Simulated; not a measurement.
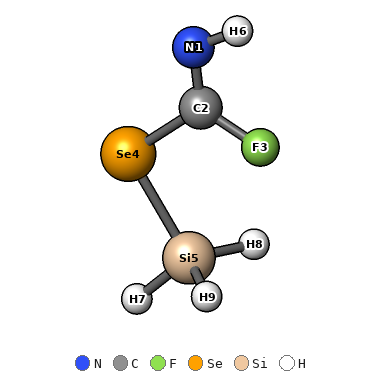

The system is CH₄FNSeSi, SMILES N=C(F)[Se][SiH3]; the picture shows the reference structure. Coordinates scanned: (1) dihedral H6–N1–C2–Se4; (2) dihedral N1–C2–Se4–Si5. Nothing is relaxed (all other coordinates rigid). The scan uses a 9 × 9 grid. Energies are in kcal/mol, from the relaxed molecule at the same level. Energies and slopes of some neighbouring points disagree (a jump in structure or state, or too coarse a mesh). The dihedral twists a double bond; near 90° a spin-restricted reference is unreliable. Level of theory: RKS B3LYP-D4/def2-SVP.

Its coordinates:

```yaml
atoms:
  - { symbol: N, position_ang: [2.6664, -0.0065, -0.3459] }
  - { symbol: C, position_ang: [1.4408, -0.0376, -0.1140] }
  - { symbol: F, position_ang: [0.8994, -0.5056, 1.0426] }
  - { symbol: Se, position_ang: [0.1228, 0.5753, -1.3642] }
  - { symbol: Si, position_ang: [-1.7564, 0.1300, -0.0845] }
  - { symbol: H, position_ang: [3.2196, -0.3740, 0.4346] }
  - { symbol: H, position_ang: [-2.8669, 0.5749, -0.9709] }
  - { symbol: H, position_ang: [-1.8820, -1.3215, 0.2098] }
  - { symbol: H, position_ang: [-1.7552, 0.9187, 1.1753] }
```

Range: dihedral H6–N1–C2–Se4 from −180 to 140°; dihedral N1–C2–Se4–Si5 from −180 to 140°.

Question: Predict the map.

Answer: The lowest grid point is at dihedral H6–N1–C2–Se4 = −180°, dihedral N1–C2–Se4–Si5 = 20°, −0.5 kcal/mol from the relaxed molecule at the same level. Some other grid points that lie below all their computed neighbours, which need not make them true minima: dihedral H6–N1–C2–Se4 = −180°, dihedral N1–C2–Se4–Si5 = −180° (0.5 kcal/mol higher); dihedral H6–N1–C2–Se4 = 20°, dihedral N1–C2–Se4–Si5 = −180° (4.8 kcal/mol higher); dihedral H6–N1–C2–Se4 = 20°, dihedral N1–C2–Se4–Si5 = 20° (8.3 kcal/mol higher). The highest grid point, dihedral H6–N1–C2–Se4 = −100°, dihedral N1–C2–Se4–Si5 = 100°, lies 39.4 kcal/mol above the lowest.

```csv
"dihedral N1–C2–Se4–Si5 ↓, dihedral H6–N1–C2–Se4 →",−180,−140,−100,−60,−20,20,60,100,140
140,1.9,14.4,32.8,23.0,5.3,6.8,25.7,30.8,11.0
100,4.7,17.6,38.8,28.5,8.6,9.3,29.6,36.9,15.4
60,3.6,14.3,35.9,29.9,9.9,8.3,26.7,35.7,15.6
20,−0.5,9.2,28.5,25.2,10.2,7.8,22.7,28.7,10.4
−20,−0.5,10.4,28.7,22.7,7.8,10.2,25.2,28.5,9.2
−60,3.6,15.6,35.7,26.7,8.3,9.9,29.9,35.9,14.3
−100,4.7,15.4,36.9,29.6,9.3,8.6,28.5,38.8,17.6
−140,1.9,11.0,30.7,25.7,6.8,5.3,23.0,32.8,14.4
−180,0.0,10.0,27.6,21.2,4.3,4.3,21.2,27.6,10.0
```

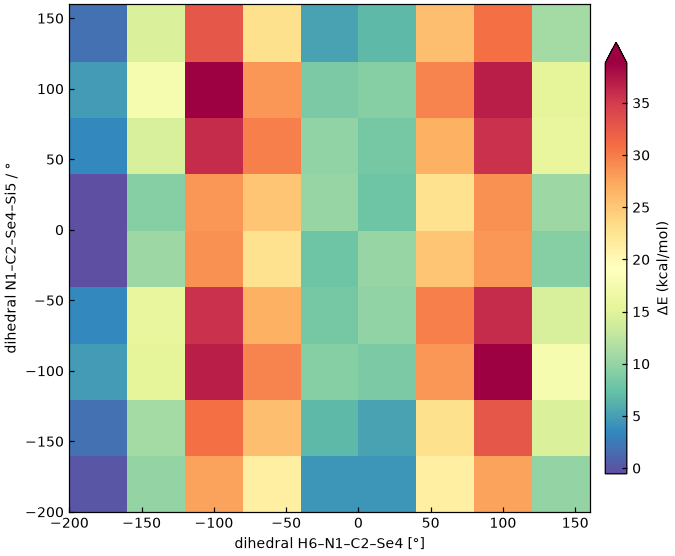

The picture shows one coloured cell a grid point, one colour for all values above the top of the scale.

Each point was launched as `dft run input.yaml --threads 1 --pin off --max-ram 2560MiB --backend cpu --events-out ev --progress --plain --runs-dir out`. Time for the 81 points that were run: 11 min on 1 thread of Arm Neoverse V1, on a shared host.
